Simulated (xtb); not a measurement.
## Run report: CH₂O, geometry relaxation (part 1 of 2)

- system: CH₂O, SMILES C=O
- method: GFN2-xTB (xtb 6.7.1)

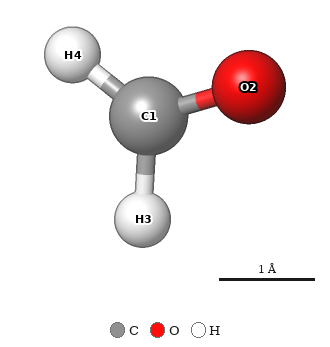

*The starting structure (ball-and-stick view, seen at a tilt; atoms are numbered from 1 in the order of the input).*

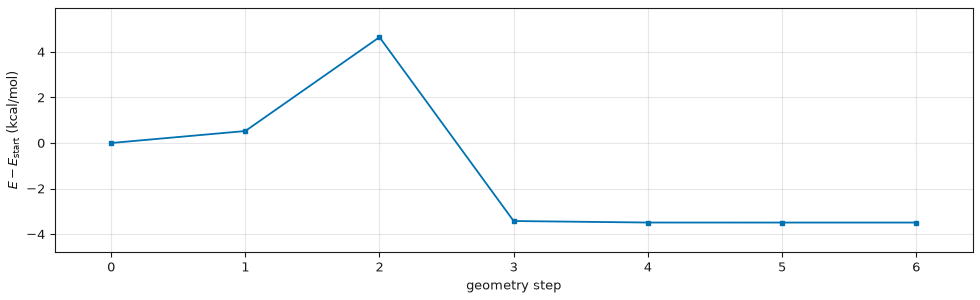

*Progress of the relaxation, step by step (steps are counted from 0).*

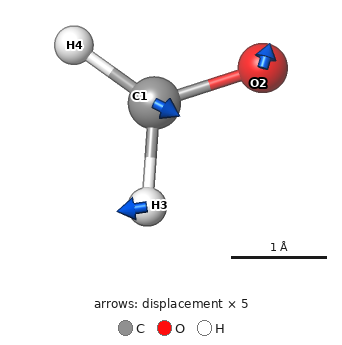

*The starting structure with the displacements as blue arrows, magnified 5 times (ball-and-stick view, seen at a tilt). The two geometries are laid on each other by the best rigid fit.*

The atom that moves furthest after the best rigid fit is H3 (0.066 Å). Largest moves by element: H 0.066 Å, C 0.063 Å, O 0.057 Å. Distances before and after: C1–H4 1.045 → 1.103 Å, C1–O2 1.200 → 1.192 Å, C1–H3 1.108 → 1.103 Å. Among the angles that change: O2–C1–H3 112.0° → 122.8°, H3–C1–H4 121.8° → 114.4°, O2–C1–H4 126.1° → 122.8°. After 6 geometry steps the energy has fallen by 3.49 kcal/mol. (Atoms are counted from 1 in the order of the input.)

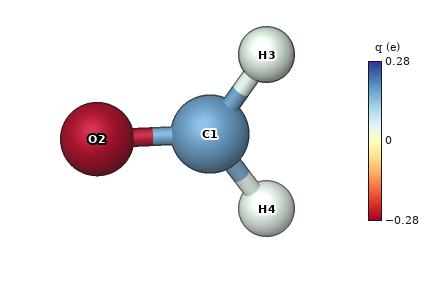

*Mulliken charges, as the colour of each atom (ball-and-stick view, seen at a tilt; atoms are numbered from 1 in the order of the input).*

By element: C +0.18, O −0.27 and H +0.04 e.

The input that produced these results follows, with the program's output.

The input (input.xyz):
```
4

C     -0.04546    -0.07687    -0.02820
O      0.62797     0.53822     0.75154
H     -0.53540     0.58743    -0.76803
H     -0.15244    -1.11619    -0.06407
```

File input.inp:
```
$chrg 0
$spin 0
$opt
   hessian=lindh-d2
$end
```

Launch command:
```bash
xtb --opt tight --input input.inp -- input.xyz | tee input.out
```

The program's output:
```
* xtb version 6.7.1
   ID    Z sym.   atoms
    1    6 C      1
    2    8 O      2
    3    1 H      3, 4

           -------------------------------------------------
          |                Calculation Setup                |
           -------------------------------------------------

          program call               : xtb --opt tight --input input.inp -- input.xyz
          coordinate file            : input.xyz
          omp threads                :                     1

           -------------------------------------------------
          |                 G F N 2 - x T B                 |
           -------------------------------------------------

      * Hamiltonian:
        H0-scaling (s, p, d)           1.850000    2.230000    2.230000
        zeta-weighting                 0.500000
      * Dispersion:
        s8                             2.700000
        a1                             0.520000
        a2                             5.000000
        s9                             5.000000
      * Repulsion:
        kExp                           1.500000    1.000000
        rExp                           1.000000
      * Coulomb:
        alpha                          2.000000
        third order                    shell-resolved
        anisotropic                    true
        a3                             3.000000
        a5                             4.000000
        cn-shift                       1.200000
        cn-exp                         4.000000
        max-rad                        5.000000

          ...................................................
          :                      SETUP                      :
          :.................................................:
          :  # basis functions                  10          :
          :  # atomic orbitals                  10          :
          :  # shells                            6          :
          :  # electrons                        12          :
          :  max. iterations                   250          :
          :  Hamiltonian                  GFN2-xTB          :
          :  restarted?                      false          :
          :  GBSA solvation                  false          :
          :  PC potential                    false          :
          :  electronic temp.          300.0000000     K    :
          :  accuracy                    1.0000000          :
          :  -> integral cutoff          0.2500000E+02      :
          :  -> integral neglect         0.1000000E-07      :
          :  -> SCF convergence          0.1000000E-05 Eh   :
          :  -> wf. convergence          0.1000000E-03 e    :
          :  Broyden damping             0.4000000          :
          :  net charge                          0          :
          :  unpaired electrons                  0          :
          ...................................................

 iter      E             dE          RMSdq      gap      omega  full diag
   1     -7.2214747 -0.722147E+01  0.671E+00    4.22       0.0  T
   2     -7.2429066 -0.214318E-01  0.315E+00    3.38       1.0  T
   3     -7.2442963 -0.138970E-02  0.230E+00    3.72       1.0  T
   4     -7.2474825 -0.318617E-02  0.190E-01    3.48       1.0  T
   5     -7.2475283 -0.458046E-04  0.944E-02    3.53       1.0  T
   6     -7.2475301 -0.182073E-05  0.670E-02    3.51       1.0  T
   7     -7.2475449 -0.148302E-04  0.277E-03    3.52      18.0  T
   8     -7.2475449  0.195939E-07  0.289E-03    3.52      17.3  T
   9     -7.2475449 -0.208485E-07  0.733E-05    3.52     682.2  T
  10     -7.2475449 -0.118359E-10  0.142E-05    3.52    3518.4  T

   *** convergence criteria satisfied after 10 iterations ***

         #    Occupation            Energy/Eh            Energy/eV
      -------------------------------------------------------------
         1        2.0000           -0.7366540             -20.0454
         2        2.0000           -0.6346186             -17.2689
         3        2.0000           -0.5870841             -15.9754
         4        2.0000           -0.5544378             -15.0870
         5        2.0000           -0.5409774             -14.7207
         6        2.0000           -0.4217293             -11.4758 (HOMO)
         7                         -0.2924353              -7.9576 (LUMO)
         8                          0.0953148               2.5936
         9                          0.2852508               7.7621
        10                          0.5684064              15.4671
      -------------------------------------------------------------
                  HL-Gap            0.1292939 Eh            3.5183 eV
             Fermi-level           -0.3570823 Eh           -9.7167 eV

 SCC (total)                   0 d,  0 h,  0 min,  0.001 sec
 SCC setup                      ...        0 min,  0.000 sec (  4.337%)
 Dispersion                     ...        0 min,  0.000 sec (  1.403%)
 classical contributions        ...        0 min,  0.000 sec (  0.916%)
 integral evaluation            ...        0 min,  0.000 sec ( 10.098%)
 iterations                     ...        0 min,  0.000 sec ( 63.325%)
 molecular gradient             ...        0 min,  0.000 sec ( 14.186%)
 printout                       ...        0 min,  0.000 sec (  4.985%)

         :::::::::::::::::::::::::::::::::::::::::::::::::::::
         ::                     SUMMARY                     ::
         :::::::::::::::::::::::::::::::::::::::::::::::::::::
         :: total energy              -7.170082784887 Eh    ::
         :: gradient norm              0.075500525167 Eh/a0 ::
         :: HOMO-LUMO gap              3.518267427461 eV    ::
         ::.................................................::
         :: SCC energy                -7.247544910820 Eh    ::
         :: -> isotropic ES            0.018105308910 Eh    ::
         :: -> anisotropic ES          0.000471422072 Eh    ::
         :: -> anisotropic XC          0.002380276599 Eh    ::
         :: -> dispersion             -0.000676849998 Eh    ::
         :: repulsion energy           0.077462125933 Eh    ::
         :: add. restraining           0.000000000000 Eh    ::
         :: total charge              -0.000000000000 e     ::
         :::::::::::::::::::::::::::::::::::::::::::::::::::::

      -----------------------------------------------------------
     |                   =====================                   |
     |                        A N C O P T                        |
     |                   =====================                   |
     |               Approximate Normal Coordinate               |
     |                Rational Function Optimizer                |
      -----------------------------------------------------------
      -----------------------------------------------------------
     |                   =====================                   |
     |                        A N C O P T                        |
     |                   =====================                   |
     |               Approximate Normal Coordinate               |
     |                Rational Function Optimizer                |
      -----------------------------------------------------------

          ...................................................
          :                      SETUP                      :
          :.................................................:
          :   optimization level             tight          :
          :   max. optcycles                   200          :
          :   ANC micro-cycles                  20          :
          :   degrees of freedom                 6          :
          :.................................................:
          :   RF solver                   davidson          :
          :   write xtbopt.log                true          :
          :   linear?                        false          :
          :   energy convergence         0.1000000E-05 Eh   :
          :   grad. convergence          0.8000000E-03 Eh/α :
          :   maxmium RF displ.          1.0000000          :
          :   Hlow (freq-cutoff)         0.1000000E-01      :
          :   Hmax (freq-cutoff)         5.0000000          :
          :   S6 in model hess.         20.0000000          :
          ...................................................

generating ANC from exact Hessian ...
Using Lindh-Hessian
 Shifting diagonal of input Hessian by    8.7722394179749075E-003
 Lowest  eigenvalues of input Hessian
    0.000000    0.000000    0.000000    0.000000    0.000000    0.000000
    0.010000    0.238729    0.310463    0.562057    1.386784    2.232073
 Highest eigenvalues
    0.010000    0.238729    0.310463    0.562057    1.386784    2.232073

........................................................................
.............................. CYCLE    1 ..............................
........................................................................

 iter      E             dE          RMSdq      gap      omega  full diag
   1     -7.2475449 -0.724754E+01  0.215E-06    3.52       0.0  T
   2     -7.2475449 -0.621725E-14  0.119E-06    3.52   42088.5  T
   3     -7.2475449 -0.355271E-14  0.737E-07    3.52   67878.0  T
     SCC iter.                  ...        0 min,  0.000 sec
     gradient                   ...        0 min,  0.000 sec
 * total energy  :    -7.1700828 Eh     change       -0.5417888E-13 Eh
   gradient norm :     0.0755005 Eh/α   predicted     0.0000000E+00 (-100.00%)
   displ. norm   :     0.2744828 α      lambda       -0.7175954E-02
   maximum displ.:     0.2522741 α      in ANC's #1, #2, #4, ...

........................................................................
.............................. CYCLE    2 ..............................
........................................................................

 iter      E             dE          RMSdq      gap      omega  full diag
   1     -7.2354091 -0.723541E+01  0.985E-01    3.33       0.0  T
   2     -7.2354277 -0.186149E-04  0.599E-01    3.34       1.0  T
   3     -7.2354138  0.139550E-04  0.922E-02    3.32       1.0  T
   4     -7.2354380 -0.242561E-04  0.237E-02    3.34       2.1  T
   5     -7.2354381 -0.103437E-06  0.357E-03    3.34      14.0  T
   6     -7.2354381 -0.446952E-08  0.152E-03    3.34      32.9  T
   7     -7.2354381 -0.792850E-09  0.461E-04    3.34     108.5  T
   8     -7.2354381 -0.749614E-10  0.870E-05    3.34     574.8  T
     SCC iter.                  ...        0 min,  0.000 sec
     gradient                   ...        0 min,  0.000 sec
 * total energy  :    -7.1692456 Eh     change        0.8371661E-03 Eh
   gradient norm :     0.0618415 Eh/α   predicted    -0.3858299E-02 (-560.88%)
   displ. norm   :     0.5498522 α      lambda       -0.2635182E-01
   maximum displ.:     0.4205495 α      in ANC's #1, #2, #5, ...

........................................................................
.............................. CYCLE    3 ..............................
........................................................................

 iter      E             dE          RMSdq      gap      omega  full diag
   1     -7.2161164 -0.721612E+01  0.202E+00    3.27       0.0  T
   2     -7.2162411 -0.124704E-03  0.122E+00    3.27       1.0  T
   3     -7.2161879  0.532029E-04  0.190E-01    3.22       1.0  T
   4     -7.2162818 -0.938914E-04  0.718E-02    3.25       1.0  T
   5     -7.2162865 -0.474580E-05  0.185E-02    3.25       2.7  T
   6     -7.2162866 -0.792371E-07  0.435E-03    3.25      11.5  T
   7     -7.2162866 -0.525900E-08  0.133E-03    3.25      37.5  T
   8     -7.2162866 -0.774726E-09  0.450E-04    3.25     111.0  T
   9     -7.2162866 -0.557101E-10  0.183E-05    3.25    2730.9  T
     SCC iter.                  ...        0 min,  0.000 sec
     gradient                   ...        0 min,  0.000 sec
 * total energy  :    -7.1626791 Eh     change        0.6566519E-02 Eh
   gradient norm :     0.0909278 Eh/α   predicted    -0.1715947E-01 (-361.32%)
   displ. norm   :     0.3044045 α      lambda       -0.2410036E-01
   maximum displ.:     0.1796471 α      in ANC's #1, #2, #4, ...

........................................................................
.............................. CYCLE    4 ..............................
........................................................................
```

Time and hardware: the xtb run behind this (4 atoms in its input) took 0.02 s of wall time on one thread of AMD EPYC 9R45 (Zen 5). The host was shared, so the time is rough.
